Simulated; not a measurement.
# What density does to amorphous Ta₂O₅

Eight cells of 77 atoms were melted with the machine-learned potential MACE-MP-0b2 and cooled within 2.7 ps, then relaxed with PBE at fixed density. Neighbours are counted within 2.8 Å of Ta in all cells; bars show the error that counting so few atoms brings.

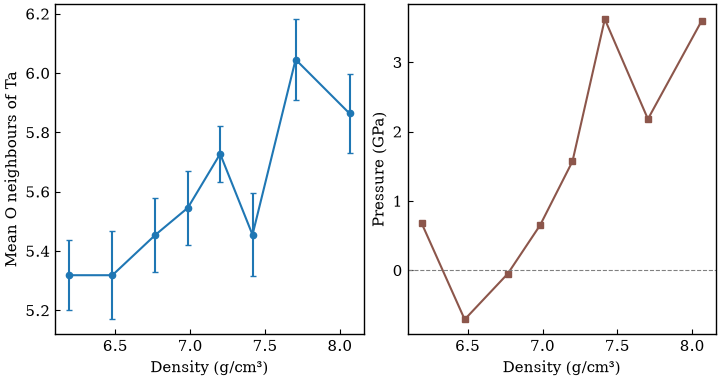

The mean number of O neighbours of a Ta atom rises from 5.32 at 6.192 g/cm³ to 5.86 at 8.064 g/cm³. The pressures scatter, since each density comes from a melt of its own.

Values given without a source come from calculations.

Measured cost of the runs behind these results (relaxation of atoms, PBE, Ta2O5, 77 atoms, k-mesh 1×1×1, cutoff 420 eV), on shared hosts:

| hardware | runs | wall time |
| --- | --- | --- |
| 4 threads of Arm Neoverse V1 | 2 | 2.2 to 3.5 min each |
| 4 threads of Arm Neoverse V2 | 4 | 79 s to 2.9 min each |
| 4 threads of AMD EPYC 9B14 (Zen 4) | 1 | 74 s |
| 4 threads of Intel Xeon 6975P-C (Granite Rapids) | 1 | 3 min |
